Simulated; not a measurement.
# Al2ClFH4O: what the fields show

Input file:

```
crystal:
  periodic: [false, false, false]
  atoms:
    - { symbol: Al, position_ang: [0.0, 0.0, 0.0] }
    - { symbol: Cl, position_ang: [0.0, 0.0, 2.58] }
    - { symbol: H, position_ang: [1.351, 0.0, -0.78] }
    - { symbol: F, position_ang: [-1.4635, 0.0, -0.845] }
    - { symbol: O, position_ang: [0.0869, -1.972, 0.6559] }
    - { symbol: Al, position_ang: [-0.7289, -3.3458, -0.1287] }
    - { symbol: H, position_ang: [0.021, -4.7026, -0.3023] }
    - { symbol: H, position_ang: [-2.1939, -3.1929, -0.6426] }
    - { symbol: H, position_ang: [0.0622, -1.4098, 1.8287] }
basis:
  gaussian: { orbitals: def2-SVP }
hamiltonian:
  xc: b3lyp
  dispersion: d4
relax:
  f_tol: 0.15
  max_steps: 25
  restrain:
    - { distance: [0, 4], at: 2.98, k: 30.0 }
    - { distance: [8, 1], at: 2.57, k: 30.0 }
    - { distance: [0, 1], at: 2.23, k: 30.0 }
    - { distance: [8, 4], at: 1.01, k: 30.0 }
output:
  orbitals: {}
```

Command:

```sh
dft run input.yaml --threads 2 --pin off --max-ram 3072MiB --backend cpu --events-out ev --progress --plain --runs-dir out
```

The fields are those of the run's last geometry, not of the input's.

Not at a stationary point (largest force 1.8 eV/Å).

Theory: RKS B3LYP-D4/def2-SVP.

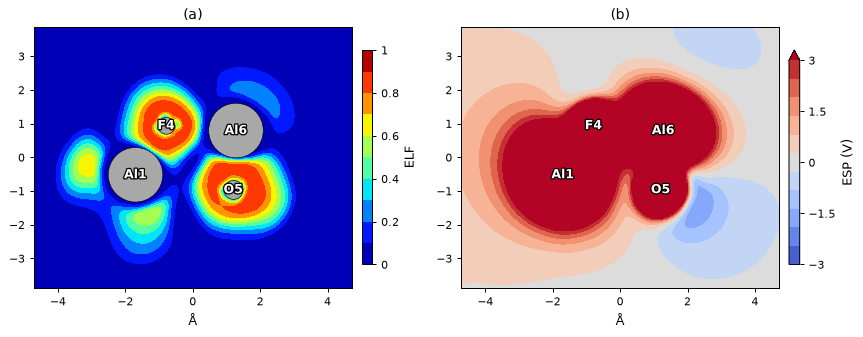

Figure 1. (a) ELF; (b) electrostatic potential on the plane of atoms F4, Al6 and O5. Grey discs cover the atomic cores in the ELF map.

What do the fields say about this system?

Answer.
- The plane passes through Al, F and O nuclei.
- Al–F (1.73 Å): the ELF peaks at about 0.85 in the valence shell of F, 0.6 Å from its nucleus, and is about 0.30 at the midpoint.
- Al–O (1.76 Å): the ELF peaks at about 0.90 in the valence shell of O, 0.6 Å from its nucleus, and is about 0.45 at the midpoint.
- The ELF also peaks beside O5 and F4, away from the bonds: lone-pair regions.
- In this plane, outside the dense part of the molecule, the potential is most negative (−1.9 V) near O5.

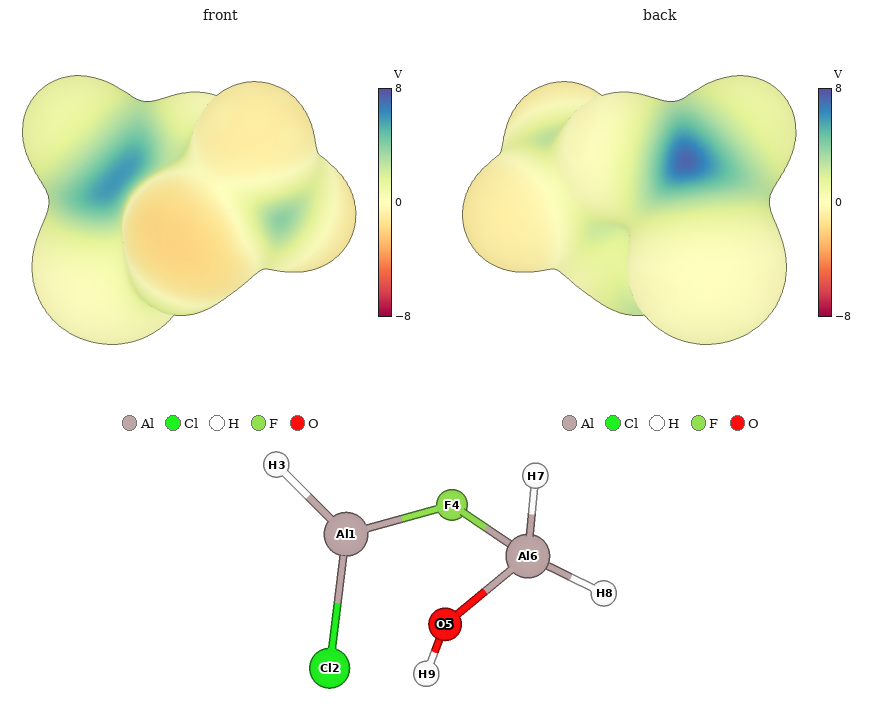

Figure 2. The molecular electrostatic potential painted on the density surface at 0.004 e/bohr³, seen from the front and from behind; red is negative and blue positive. The bare structure is drawn below in the same view.

Where is the surface potential most negative and most positive?

Answer. The most negative region (about −1.9 V) lies over O5, the most positive (about +6.6 V) over Al1. O5 is a likely acceptor of a hydrogen bond.

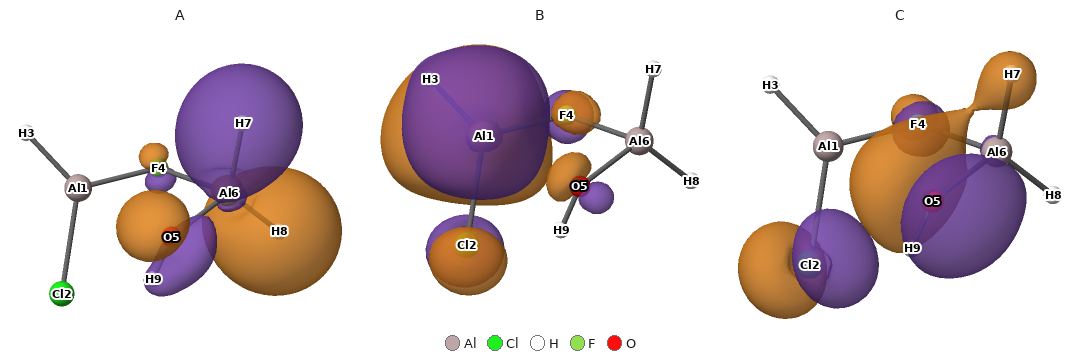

Figure 3. Three frontier orbitals at ±0.08 Å⁻³ᐟ² (orange and purple are the two phases), in no order.

Order the three orbitals by energy and name them.

Answer. C is the HOMO−1 (−8.47 eV). It lies mainly on O5 (about 70 %) and Cl2 (about 15 %); largely a lone pair of O5. A is the HOMO (−7.54 eV). It lies mainly on H8 (about 30 %), Al6 (about 30 %), H7 (about 25 %) and O5 (about 10 %). B is the LUMO (−1.93 eV). It lies mainly on Al1 (about 75 %), Cl2 (about 10 %) and H3 (about 5 %).

What is the HOMO–LUMO gap?

Answer. 5.61 eV between the orbital energies.

Cost: a run of the B3LYP-D4/def2-SVP relaxation behind this (9 atoms in its input) took 52 s of wall time on 2 threads of Arm Neoverse V1, with a peak memory of 0.22 GiB. The host was shared with other jobs. The program was a development build.
